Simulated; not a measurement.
**CH4AlCl3O (SMILES C[OH+][Al-]([Cl])([Cl])[Cl]): density, localisation and related maps**

The calculation's input:

```
crystal:
  periodic: [false, false, false]
  atoms:
    - symbol: C
      position_ang: [0.425893, -1.140645, 0.797565]
    - symbol: Al
      position_ang: [-0.684983, 1.195340, -0.683551]
    - symbol: Cl
      position_ang: [-2.084359, -0.189632, -1.460115]
    - symbol: Cl
      position_ang: [0.561019, 2.167405, -2.093330]
    - symbol: Cl
      position_ang: [-1.291792, 2.232310, 1.047976]
    - symbol: O
      position_ang: [0.682004, 0.017128, -0.006071]
    - symbol: H
      position_ang: [1.369061, -1.496039, 1.231783]
    - symbol: H
      position_ang: [-0.060568, -1.923221, 0.199056]
    - symbol: H
      position_ang: [-0.245516, -0.814597, 1.601065]
    - symbol: H
      position_ang: [1.412342, -0.099351, -0.631378]
basis:
  gaussian:
    orbitals: def2-SVPD
total_charge: 0
hamiltonian:
  xc: pbe0
output: {forces: true, orbitals: {seedname: orbitals}}
```

Run with:

```sh
dft run input.yaml --threads 2 --pin off --max-ram 5220MiB --events-out events.jsonl --progress --plain --runs-dir runs
```

Geometry: PBE0-D4/def2-SVP.

These are results of isolated molecule in a Gaussian basis; Kohn-Sham density functional theory, functional PBE0, not measurements.

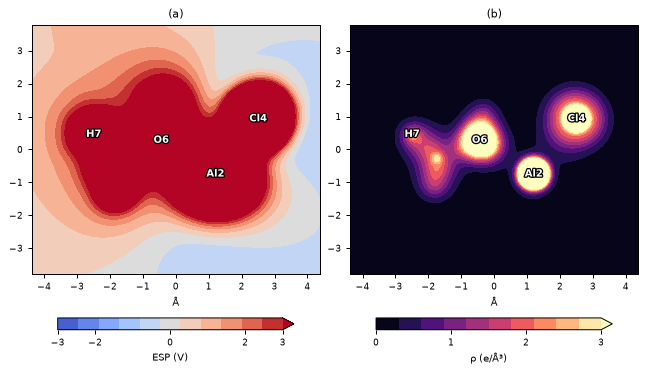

Figure 1. (a) electrostatic potential; (b) total electron density on the plane of atoms Cl4, Al2 and O6.

What do the fields say about this system?

Answer. The plane passes through Al, Cl, O and H nuclei.
Al–O (1.93 Å): the density is about 0.5 e/Å³ at the midpoint.
Al–Cl (2.12 Å): the density is about 0.69 e/Å³ at the midpoint.
In this plane, outside the dense part of the molecule, the potential is most negative (−0.7 V) near Cl4.

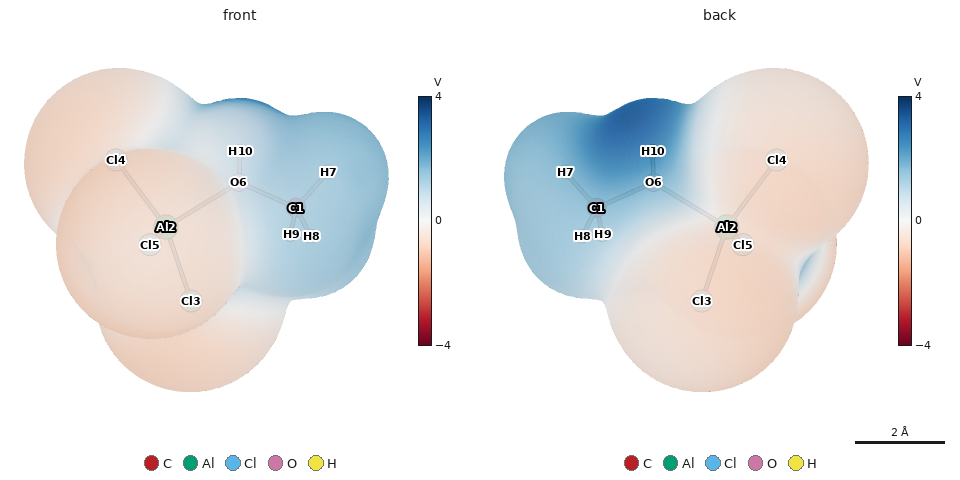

Figure 2. The molecular electrostatic potential painted on the density surface at 0.001 e/bohr³, seen from the front and from behind; red is negative and blue positive.

Which sites attract a positive test charge, and which a negative one?

Answer. A positive charge is drawn to the negative regions and a negative charge to the positive ones. The most negative region (about −0.8 V, or −18 kcal/mol for a unit charge) lies over Cl3 and Cl5, the most positive (about +3.2 V, or +74 kcal/mol for a unit charge) over H10.

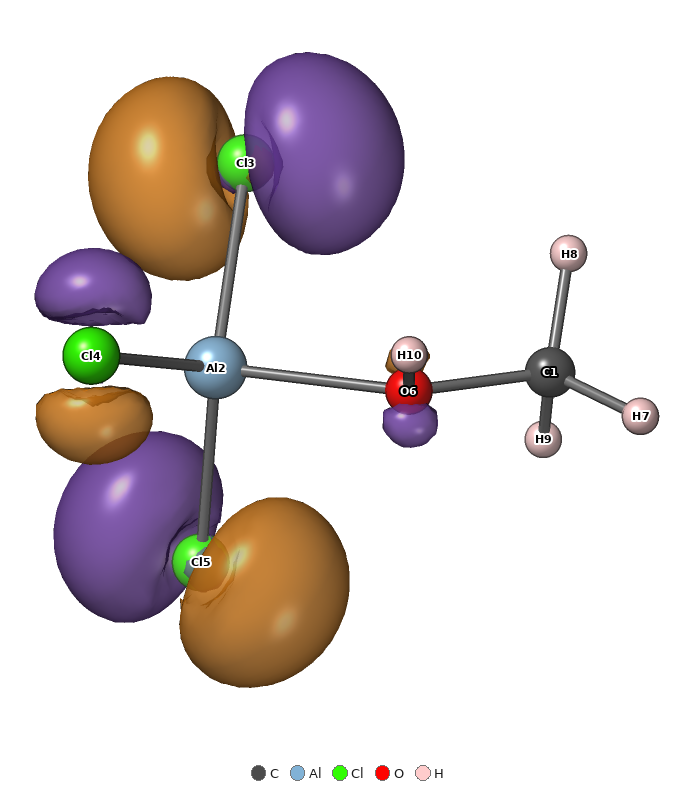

Figure 3. The HOMO−1 at ±0.15 Å⁻³ᐟ² (orange and purple are the two phases), seen from one side.

Describe this orbital and give its energy.

Answer. Its weight (Hirshfeld) is mainly on Cl3 (about 45 %), Cl5 (about 40 %) and Cl4 (about 10 %); largely a combination of lone pairs on Cl3, Cl5 and Cl4. Its energy is −9.03 eV.

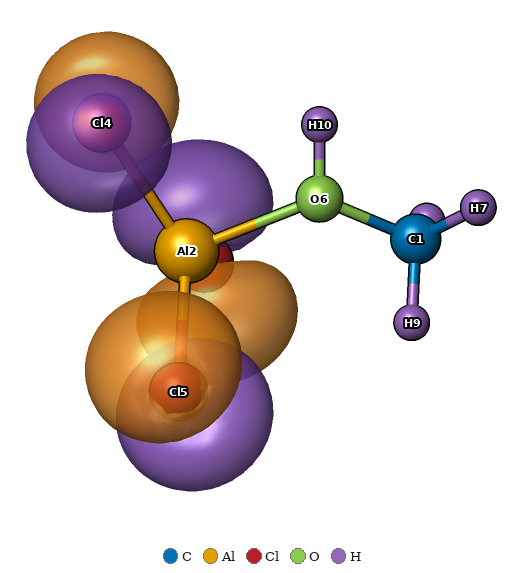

Figure 4. One frontier orbital at ±0.1 Å⁻³ᐟ² (orange and purple are the two phases), seen at a tilt.

Which orbital is it: HOMO or LUMO?

Answer. The HOMO, at −8.69 eV. Its weight (Hirshfeld) is mainly on Cl3 (about 35 %), Cl5 (about 35 %) and Cl4 (about 25 %); largely a combination of lone pairs on Cl3, Cl5 and Cl4.

Time and hardware: the run behind this (10 atoms in its input) took 6 s of wall time on 2 threads of Intel Xeon 6975P-C (Granite Rapids). The host was shared, and the program was a development build.
